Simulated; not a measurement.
Molecular dynamics of C2H2ClFOSi (part 2 of 2)

The same run, continued: C2H2ClFOSi, SMILES FC1=CO[SiH]1Cl; RKS r2SCAN/def2-SVP. The geometry comes from this level: PBE0-D4/def2-TZVP.

Geometry of the input (Å):
```
F  0.6642  -1.3313  1.7670
C  0.3853  -0.5719  0.7206
C  1.1533  -0.2465  -0.3261
O  0.3985  0.5630  -1.1800
Si -0.9423  0.3379  -0.1691
Cl -1.6915  2.0666  0.5802
H  2.1682  -0.4857  -0.6227
H  -2.0435  -0.3893  -0.8256
```

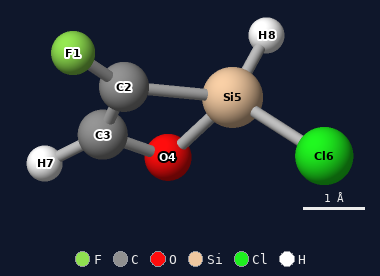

The geometry at step 19 of the log (ball-and-stick view, seen at a tilt; atoms are numbered from 1 in the order of the input).

Trajectory as extended XYZ, continued:
```
8
Properties=species:S:1:pos:R:3:forces:R:3 step=8 time_fs=8.0 energy=-27253.67380 temperature=588.5
F     0.7421   -1.3960    1.7865   -0.9252   0.9855  -1.0583
C     0.3414   -0.5904    0.7553    2.6679   0.0911  -1.1827
C     1.1924   -0.2038   -0.3186   -0.2820  -3.4840   2.1472
O     0.4283    0.5212   -1.1902    0.1083   0.7589  -1.0717
Si   -0.9557    0.3528   -0.1984   -2.0299  -0.2118   0.7365
Cl   -1.7263    2.1010    0.5806    0.4116   0.2509   0.0427
H     2.1954   -0.7683   -0.6065   -1.7512   1.7943   0.3204
H    -2.3578   -0.1370   -0.7466    1.8005  -0.1849   0.0658
8
Properties=species:S:1:pos:R:3:forces:R:3 step=9 time_fs=9.0 energy=-27253.70681 temperature=627.3
F     0.7503   -1.4026    1.7873   -1.0022   1.0911  -1.1694
C     0.3446   -0.5917    0.7546    2.5080  -0.0529  -0.8510
C     1.1932   -0.2088   -0.3080   -0.7726  -2.9398   1.7040
O     0.4327    0.5181   -1.1950    0.0111   0.6200  -0.7066
Si   -0.9582    0.3551   -0.2000   -2.1665  -0.2652   0.5094
Cl   -1.7303    2.1057    0.5807    0.4446   0.1848   0.0240
H     2.1672   -0.7512   -0.6083   -1.1311   1.4427   0.2725
H    -2.3922   -0.1376   -0.7623    2.1087  -0.0807   0.2171
8
Properties=species:S:1:pos:R:3:forces:R:3 step=10 time_fs=10.0 energy=-27253.76939 temperature=701.9
F     0.7581   -1.4087    1.7876   -1.0563   1.1684  -1.2473
C     0.3497   -0.5930    0.7531    2.2127  -0.2052  -0.4449
C     1.1935   -0.2161   -0.2961   -1.6908  -2.0240   1.2879
O     0.4372    0.5154   -1.2003   -0.1169   0.4584  -0.2788
Si   -0.9615    0.3573   -0.2014   -2.0692  -0.2680   0.3210
Cl   -1.7342    2.1105    0.5809    0.4682   0.1157   0.0073
H     2.1281   -0.7202   -0.6076    0.0322   0.7847   0.0500
H    -2.4064   -0.1390   -0.7758    2.2201  -0.0299   0.3048
8
Properties=species:S:1:pos:R:3:forces:R:3 step=11 time_fs=11.0 energy=-27253.79894 temperature=740.5
F     0.7652   -1.4142    1.7873   -1.0860   1.2166  -1.2894
C     0.3567   -0.5945    0.7513    1.7632  -0.3713   0.0459
C     1.1923   -0.2250   -0.2831   -2.8898  -0.8497   0.9142
O     0.4416    0.5130   -1.2057   -0.2809   0.2936   0.1747
Si   -0.9655    0.3595   -0.2027   -1.7763  -0.2376   0.1787
Cl   -1.7380    2.1153    0.5811    0.4836   0.0451  -0.0085
H     2.0894   -0.6818   -0.6064    1.6244  -0.0740  -0.3521
H    -2.3993   -0.1407   -0.7865    2.1620  -0.0228   0.3364
8
Properties=species:S:1:pos:R:3:forces:R:3 step=12 time_fs=12.0 energy=-27253.81140 temperature=765.1
F     0.7719   -1.4190    1.7862   -1.0903   1.2354  -1.2928
C     0.3650   -0.5962    0.7495    1.1325  -0.5601   0.6439
C     1.1889   -0.2346   -0.2694   -3.5893   0.1619   0.3414
O     0.4458    0.5108   -1.2110   -0.4784   0.1417   0.6188
Si   -0.9700    0.3616   -0.2040   -1.2958  -0.1751   0.1058
Cl   -1.7416    2.1201    0.5812    0.4912  -0.0271  -0.0253
H     2.0661   -0.6441   -0.6086    2.9040  -0.7135  -0.6960
H    -2.3716   -0.1426   -0.7939    1.9261  -0.0632   0.3042
8
Properties=species:S:1:pos:R:3:forces:R:3 step=14 time_fs=14.0 energy=-27253.98920 temperature=976.2
F     0.7835   -1.4269    1.7823   -1.0272   1.1776  -1.1656
C     0.3838   -0.6013    0.7481   -0.6522  -1.0035   2.1606
C     1.1740   -0.2531   -0.2421   -0.4504   0.6075  -2.6709
O     0.4533    0.5065   -1.2203   -0.8943  -0.1037   1.3900
Si   -0.9803    0.3656   -0.2063    0.3248   0.1287   0.3111
Cl   -1.7485    2.1297    0.5815    0.4831  -0.1828  -0.0726
H     2.1024   -0.5890   -0.6315    1.4521  -0.2549   0.1011
H    -2.2652   -0.1492   -0.8011    0.7641  -0.3689  -0.0536
8
Properties=species:S:1:pos:R:3:forces:R:3 step=15 time_fs=15.0 energy=-27253.96128 temperature=941.0
F     0.7885   -1.4299    1.7794   -0.9678   1.0932  -1.0215
C     0.3928   -0.6049    0.7497   -1.5921  -1.1839   2.8740
C     1.1652   -0.2616   -0.2309    1.9974   0.6872  -4.4709
O     0.4563    0.5042   -1.2238   -1.0513  -0.2031   1.6994
Si   -0.9854    0.3676   -0.2074    1.4744   0.4226   0.6446
Cl   -1.7517    2.1344    0.5816    0.4681  -0.2711  -0.1085
H     2.1479   -0.5673   -0.6446   -0.1403   0.1343   0.8090
H    -2.1976   -0.1569   -0.8044   -0.1884  -0.6791  -0.4260
8
Properties=species:S:1:pos:R:3:forces:R:3 step=16 time_fs=16.0 energy=-27253.81533 temperature=765.0
F     0.7930   -1.4323    1.7760   -0.8927   0.9630  -0.8125
C     0.4005   -0.6095    0.7535   -2.3107  -1.2274   3.2623
C     1.1579   -0.2696   -0.2234    3.7242   0.9124  -5.7087
O     0.4587    0.5019   -1.2262   -1.1517  -0.2823   1.9469
Si   -0.9900    0.3698   -0.2082    2.6521   0.7705   1.0785
Cl   -1.7548    2.1391    0.5817    0.4478  -0.3661  -0.1540
H     2.1921   -0.5443   -0.6500   -1.2676   0.2818   1.2580
H    -2.1318   -0.1710   -0.8117   -1.2014  -1.0519  -0.8705
8
Properties=species:S:1:pos:R:3:forces:R:3 step=18 time_fs=18.0 energy=-27253.71712 temperature=647.7
F     0.8008   -1.4359    1.7680   -0.6863   0.5399  -0.1800
C     0.4101   -0.6215    0.7690   -2.5825  -0.6265   2.3263
C     1.1529   -0.2831   -0.2224    4.3060   1.2585  -5.6712
O     0.4612    0.4967   -1.2275   -1.1945  -0.3479   2.2158
Si   -0.9962    0.3750   -0.2087    3.5995   0.8984   1.4626
Cl   -1.7606    2.1480    0.5817    0.4005  -0.5511  -0.2650
H     2.2386   -0.4906   -0.6232   -1.8928   0.1022   1.2995
H    -2.0414   -0.2321   -0.8545   -1.9499  -1.2734  -1.1880
8
Properties=species:S:1:pos:R:3:forces:R:3 step=19 time_fs=19.0 energy=-27253.87022 temperature=832.2
F     0.8041   -1.4372    1.7639   -0.5526   0.2482   0.2329
C     0.4117   -0.6285    0.7799   -2.1886  -0.0001   1.0301
C     1.1557   -0.2885   -0.2289    3.2721   1.2582  -4.4807
O     0.4615    0.4938   -1.2262   -1.1496  -0.3293   2.2253
Si   -0.9975    0.3781   -0.2081    3.0786   0.3929   1.1335
Cl   -1.7634    2.1523    0.5817    0.3795  -0.6267  -0.3219
H     2.2350   -0.4616   -0.5907   -1.4414  -0.1001   0.9692
H    -2.0240   -0.2812   -0.8930   -1.3980  -0.8431  -0.7885
8
Properties=species:S:1:pos:R:3:forces:R:3 step=20 time_fs=20.0 energy=-27254.00337 temperature=992.5
F     0.8071   -1.4383    1.7598   -0.4059  -0.0755   0.6778
C     0.4116   -0.6354    0.7916   -1.6319   0.7224  -0.5298
C     1.1611   -0.2928   -0.2390    1.4662   1.1912  -2.8040
O     0.4610    0.4906   -1.2235   -1.0655  -0.2799   2.1513
Si   -0.9977    0.3813   -0.2072    2.2905  -0.3405   0.6208
Cl   -1.7661    2.1564    0.5815    0.3643  -0.6872  -0.3747
H     2.2177   -0.4335   -0.5489   -0.3996  -0.3317   0.4481
H    -2.0199   -0.3383   -0.9391   -0.6181  -0.1989  -0.1896
8
Properties=species:S:1:pos:R:3:forces:R:3 step=21 time_fs=21.0 energy=-27253.98414 temperature=969.5
F     0.8099   -1.4396    1.7561   -0.2616  -0.3953   1.1069
C     0.4102   -0.6418    0.8028   -1.0661   1.4181  -2.0628
C     1.1677   -0.2961   -0.2513   -0.8460   1.0880  -1.0013
O     0.4599    0.4874   -1.2195   -0.9446  -0.2031   1.9991
Si   -0.9971    0.3844   -0.2061    1.5719  -1.0668   0.1451
Cl   -1.7686    2.1604    0.5812    0.3570  -0.7358  -0.4221
H     2.1964   -0.4087   -0.5027    1.1323  -0.5394  -0.1468
H    -2.0218   -0.3974   -0.9870    0.0570   0.4343   0.3820
8
Properties=species:S:1:pos:R:3:forces:R:3 step=22 time_fs=22.0 energy=-27253.83130 temperature=786.3
F     0.8126   -1.4410    1.7529   -0.1401  -0.6639   1.4603
C     0.4079   -0.6470    0.8125   -0.5894   1.9823  -3.3324
C     1.1736   -0.2986   -0.2645   -2.8315   0.9095   0.5050
O     0.4582    0.4840   -1.2144   -0.7969  -0.0968   1.7742
Si   -0.9960    0.3872   -0.2049    1.0430  -1.6495  -0.1816
Cl   -1.7711    2.1641    0.5808    0.3581  -0.7776  -0.4641
H     2.1860   -0.3889   -0.4580    2.4506  -0.6352  -0.5728
H    -2.0231   -0.4522   -1.0312    0.5062   0.9313   0.8115
8
Properties=species:S:1:pos:R:3:forces:R:3 step=24 time_fs=24.0 energy=-27253.62583 temperature=520.4
F     0.8178   -1.4449    1.7489   -0.0479  -0.8715   1.7309
C     0.4022   -0.6523    0.8229    0.0404   2.4865  -4.6410
C     1.1781   -0.3015   -0.2888   -2.3213   0.2601   2.0848
O     0.4535    0.4770   -1.2010   -0.4966   0.2302   1.1250
Si   -0.9929    0.3908   -0.2028    0.4376  -2.3033  -0.3829
Cl   -1.7757    2.1709    0.5797    0.3811  -0.8601  -0.5364
H     2.2360   -0.3671   -0.3860    1.1699  -0.4139  -0.6176
H    -2.0089   -0.5320   -1.0937    0.8367   1.4721   1.2371
8
Properties=species:S:1:pos:R:3:forces:R:3 step=25 time_fs=25.0 energy=-27253.57443 temperature=453.8
F     0.8204   -1.4475    1.7482   -0.1035  -0.7645   1.6025
C     0.3993   -0.6520    0.8228    0.2715   2.3965  -4.6754
C     1.1772   -0.3026   -0.2987   -0.8223  -0.0496   2.5506
O     0.4506    0.4737   -1.1932   -0.3643   0.4451   0.7234
Si   -0.9910    0.3915   -0.2019    0.2772  -2.4093  -0.3211
Cl   -1.7779    2.1739    0.5789    0.4006  -0.9091  -0.5680
H     2.2841   -0.3629   -0.3592   -0.4723  -0.2703  -0.6007
H    -1.9902   -0.5518   -1.1079    0.8132   1.5613   1.2887
8
Properties=species:S:1:pos:R:3:forces:R:3 step=26 time_fs=26.0 energy=-27253.52682 temperature=396.7
F     0.8229   -1.4505    1.7483   -0.2238  -0.5288   1.3193
C     0.3967   -0.6499    0.8188    0.4858   2.1007  -4.3607
C     1.1756   -0.3037   -0.3065    0.3465  -0.2661   2.9197
O     0.4475    0.4707   -1.1849   -0.2410   0.6747   0.2994
Si   -0.9890    0.3914   -0.2011    0.1955  -2.3801  -0.1819
Cl   -1.7799    2.1767    0.5779    0.4240  -0.9664  -0.5963
H     2.3276   -0.3613   -0.3381   -1.6788  -0.1789  -0.6509
H    -1.9637   -0.5565   -1.1098    0.6917   1.5448   1.2513
8
Properties=species:S:1:pos:R:3:forces:R:3 step=28 time_fs=28.0 energy=-27253.59750 temperature=487.1
F     0.8275   -1.4572    1.7504   -0.5754   0.1708   0.4798
C     0.3926   -0.6408    0.8009    0.8149   1.0679  -2.9379
C     1.1738   -0.3065   -0.3150    1.2508  -0.3933   3.1864
O     0.4410    0.4660   -1.1681    0.0044   1.1050  -0.5159
Si   -0.9849    0.3887   -0.1997    0.3544  -1.8358   0.3673
Cl   -1.7836    2.1815    0.5755    0.4780  -1.1014  -0.6396
H     2.3605   -0.3627   -0.3153   -2.4165  -0.1283  -0.7772
H    -1.8931   -0.5231   -1.0789    0.0893   1.1150   0.8371
8
Properties=species:S:1:pos:R:3:forces:R:3 step=29 time_fs=29.0 energy=-27253.70666 temperature=621.1
F     0.8294   -1.4604    1.7519   -0.7581   0.5439   0.0272
C     0.3915   -0.6347    0.7881    0.8790   0.4324  -1.9537
C     1.1743   -0.3085   -0.3154    1.0649  -0.3003   3.0239
O     0.4377    0.4646   -1.1601    0.1369   1.2734  -0.8654
Si   -0.9827    0.3863   -0.1989    0.6728  -1.2477   0.8459
Cl   -1.7853    2.1835    0.5741    0.5071  -1.1718  -0.6511
H     2.3428   -0.3653   -0.3147   -2.0397  -0.1544  -0.8093
H    -1.8547   -0.4889   -1.0502   -0.4629   0.6246   0.3825
8
Properties=species:S:1:pos:R:3:forces:R:3 step=30 time_fs=30.0 energy=-27253.77821 temperature=706.4
F     0.8309   -1.4635    1.7534   -0.9210   0.8841  -0.3931
C     0.3911   -0.6283    0.7738    0.8488  -0.2232  -0.8583
C     1.1757   -0.3106   -0.3134    0.3778  -0.0968   2.6583
O     0.4345    0.4639   -1.1525    0.2760   1.3954  -1.1583
Si   -0.9803    0.3836   -0.1978    1.1698  -0.4429   1.4816
Cl   -1.7869    2.1851    0.5724    0.5374  -1.2370  -0.6530
H     2.3056   -0.3694   -0.3220   -1.0936  -0.2193  -0.8204
H    -1.8208   -0.4488   -1.0178   -1.1953  -0.0604  -0.2568
```

Summary:

- outcome: finished
- mean temperature over the second half: 672 K
- trajectory: 30 steps, 30 fs
- ensemble: nve
- temperature in the input: 1500 K
- time step: 1 fs
- potential energy (last step): −27253.7782 eV
- SCF solution under orbital rotations (last step): stable
- largest force (length of the vector) (last step): 2.687 eV/Å
- dipole moment (last step): 0.89 D
- wall time: 45 s (CPU time 2.8 min)
- peak memory: 0.5 GiB

Remarks:

So short a trajectory is not equilibrated.

Hardware used: 4 threads of AMD EPYC 7B13. The host was shared, and the program was a development build.
